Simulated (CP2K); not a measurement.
# GFN2-xTB run of C2H2O2S (SMILES O=C1SC1O)

What is the energy difference between two shapes of C2H2O2S at GFN2-xTB? 

Program for the calculation: CP2K 2026.2.

2 further runs of the same task are left out: 2 set aside as unsound or not needed.

## (1) Starting point

C2H2O2S has 7 atoms, charge 0, and is taken as a singlet. As SMILES, `O=C1SC1O`. The coordinates come from a PBE0-D4/def2-TZVP relaxation. This is one conformer, not always the lowest.

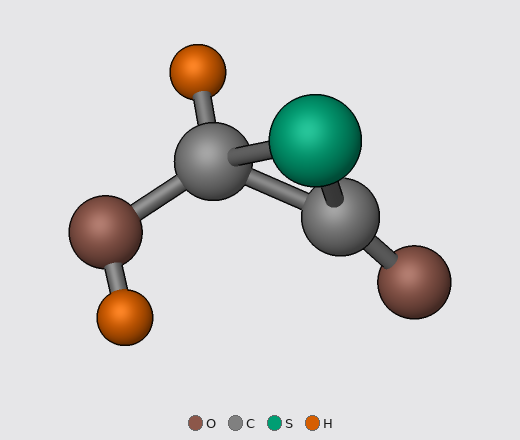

The structure, seen from a chosen angle (oxygen brown, carbon grey, sulfur teal, hydrogen orange).

## (2) A single-point energy at GFN2-xTB

The input, molecule.inp:

```
&FORCE_EVAL
 METHOD Quickstep
 &DFT
  &QS
   METHOD XTB
   EPS_DEFAULT 1.0E-10
   &XTB
    GFN_TYPE TBLITE
    &TBLITE
     METHOD GFN2
    &END TBLITE
    CHECK_ATOMIC_CHARGES F
   &END XTB
  &END QS
  ! isolated system
  &POISSON
   PERIODIC NONE
   POISSON_SOLVER ANALYTIC
  &END POISSON
  &SCF
   SCF_GUESS ATOMIC
   EPS_SCF 1.0E-07
   MAX_SCF 150
   ADDED_MOS 8
   &DIAGONALIZATION
    ALGORITHM STANDARD
   &END DIAGONALIZATION
   &MIXING
    METHOD DIRECT_P_MIXING
    ALPHA 0.4
   &END MIXING
  &END SCF
  &PRINT
   &MOMENTS
    PERIODIC F
    REFERENCE COM
    MAX_MOMENT 1
   &END MOMENTS
   &MO ON
    ENERGIES T
    OCCUPATION_NUMBERS T
    NDIGITS 6
    &EACH
     QS_SCF 0
    &END EACH
    ADD_LAST NUMERIC
   &END MO
   &HIRSHFELD OFF
   &END HIRSHFELD
  &END PRINT
 &END DFT
 &SUBSYS
  ! box in angstrom
  &CELL
   ABC 12.3 13.1 12.9
   PERIODIC NONE
  &END CELL
  &COORD
   UNIT bohr
   O     -1.1249540     3.7437364     0.1521230
   C     -0.5255328     1.6690061     0.7657170
   S      1.1138046     0.0098266     3.0900802
   C     -0.4395503    -0.9809568     0.0034015
   O      0.9726420    -1.8273652    -1.9636144
   H     -2.0735965    -2.1782873     0.3140725
   H      2.1930272    -0.5642722    -2.4477622
  &END COORD
  &TOPOLOGY
   &CENTER_COORDINATES
   &END CENTER_COORDINATES
  &END TOPOLOGY
 &END SUBSYS
&END FORCE_EVAL

&GLOBAL
 PROJECT_NAME molecule
 RUN_TYPE ENERGY
 PRINT_LEVEL MEDIUM
&END GLOBAL
```

The run is started by

```sh
$ OMP_NUM_THREADS=1 cp2k.psmp -i molecule.inp > molecule.out 2>&1
```

The program printed:

```text
CP2K| version string:                                       CP2K version 2026.2
[...]
 GLOBAL| Method name                                                        CP2K
[...]
 GLOBAL| Run type                                                         ENERGY
[...]
                             - Atoms:                                          7
[...]
                             - Spherical basis functions:                     27
[...]
 Number of electrons:                                                         28
[...]
  *** SCF run converged in    17 steps ***
[...]
  Fermi energy:                                                -0.32914858386432
[...]
 TB_DIPOLE| Moment [Debye]          0.37380081      -1.31515843      -0.83067260
 TB_DIPOLE| Derivative [a.u.]       0.00000000       0.00000000       0.00000000
[...]
 ENERGY| Total FORCE_EVAL ( QS ) energy [hartree]            -16.636818984277994
[...]
```

Run time: 0.86 s. Hardware: 1 thread of Intel Xeon 6975P-C (Granite Rapids), shared host; peak memory 0.19 GiB.

## (3) The distorted shape at the same level

The input, gas.inp:

```
&GLOBAL
  PROJECT gas
  RUN_TYPE ENERGY
  PRINT_LEVEL MEDIUM
&END GLOBAL

&FORCE_EVAL
  METHOD QS
  &DFT
    &QS
      METHOD XTB
      EPS_DEFAULT 1.0E-10
      &XTB
        GFN_TYPE TBLITE
        &TBLITE
          METHOD GFN2
        &END TBLITE
        CHECK_ATOMIC_CHARGES F
      &END XTB
    &END QS
    &POISSON
      PERIODIC NONE
      POISSON_SOLVER ANALYTIC
    &END POISSON
    &SCF
      SCF_GUESS ATOMIC
      EPS_SCF 1.0E-07
      MAX_SCF 150
      ADDED_MOS 8
      &DIAGONALIZATION
        ALGORITHM STANDARD
      &END DIAGONALIZATION
      &MIXING
        METHOD DIRECT_P_MIXING
        ALPHA 0.4
      &END MIXING
    &END SCF
    &PRINT
      &MOMENTS
        PERIODIC F
        REFERENCE COM
        MAX_MOMENT 1
      &END MOMENTS
      &MO ON
        ENERGIES T
        OCCUPATION_NUMBERS T
        NDIGITS 6
        &EACH
          QS_SCF 0
        &END EACH
        ADD_LAST NUMERIC
      &END MO
      &HIRSHFELD OFF
      &END HIRSHFELD
    &END PRINT
  &END DFT
  ! atoms, cell and kinds
  &SUBSYS
    ! box in angstrom
    &CELL
      ABC 12.2 13.1 12.9
      PERIODIC NONE
    &END CELL
    &COORD
      UNIT bohr
      O     -1.1136988     3.7582439     0.1648219
      C     -0.5306086     1.7042911     0.7708193
      S      1.1417253     0.0586609     3.0218535
      C     -0.4289263    -0.9916413    -0.0519410
      O      1.0238366    -1.7874787    -1.9022323
      H     -2.0515301    -2.1618561     0.3757191
      H      2.1736178    -0.5736056    -2.3986785
    &END COORD
    &TOPOLOGY
      &CENTER_COORDINATES
      &END CENTER_COORDINATES
    &END TOPOLOGY
  &END SUBSYS
&END FORCE_EVAL
```

The run is started by

```sh
$ OMP_NUM_THREADS=1 cp2k.psmp -i gas.inp > gas.out 2>&1
```

The program printed:

```text
CP2K| version string:                                       CP2K version 2026.2
[...]
 GLOBAL| Method name                                                        CP2K
[...]
 GLOBAL| Run type                                                         ENERGY
[...]
                             - Atoms:                                          7
[...]
                             - Spherical basis functions:                     27
[...]
 Number of electrons:                                                         28
[...]
  *** SCF run converged in    17 steps ***
[...]
  Fermi energy:                                                -0.32138200746640
[...]
 TB_DIPOLE| Moment [Debye]          0.34867296      -1.43740771      -1.11005597
 TB_DIPOLE| Derivative [a.u.]       0.00000000       0.00000000       0.00000000
[...]
 ENERGY| Total FORCE_EVAL ( QS ) energy [hartree]            -16.633092492776399
[...]
```

It took 0.93 s on 1 thread of Intel Xeon 6975P-C (Granite Rapids), shared host; peak memory 0.19 GiB.

## (4) What came out

Level: GFN2-xTB.

| quantity | value |
| --- | --- |
| first shape: total energy | -16.63682 Eh |
| first shape: dipole moment (from atomic charges alone) | 1.60 D |
| first shape: HOMO energy | -11.57 eV |
| first shape: LUMO energy | -8.06 eV |
| first shape: HOMO–LUMO gap | 3.51 eV |
| distorted shape: total energy | -16.63309 Eh |
| distorted shape: dipole moment (from atomic charges alone) | 1.85 D |
| distorted shape: HOMO energy | -11.48 eV |
| distorted shape: LUMO energy | -7.85 eV |
| distorted shape: HOMO–LUMO gap | 3.63 eV |
| energy change with the atoms displaced | 0.101 eV |

**Reading.** With the atoms displaced the energy rises by 0.10 eV (9.8 kJ/mol). The first shape isn't relaxed at this level, so the change isn't measured from a minimum. The dipole (first shape) comes from point charges on the atoms alone, without atomic dipoles, so it is partial. The dipole (distorted shape) comes from point charges on the atoms alone, without atomic dipoles, so it is partial.
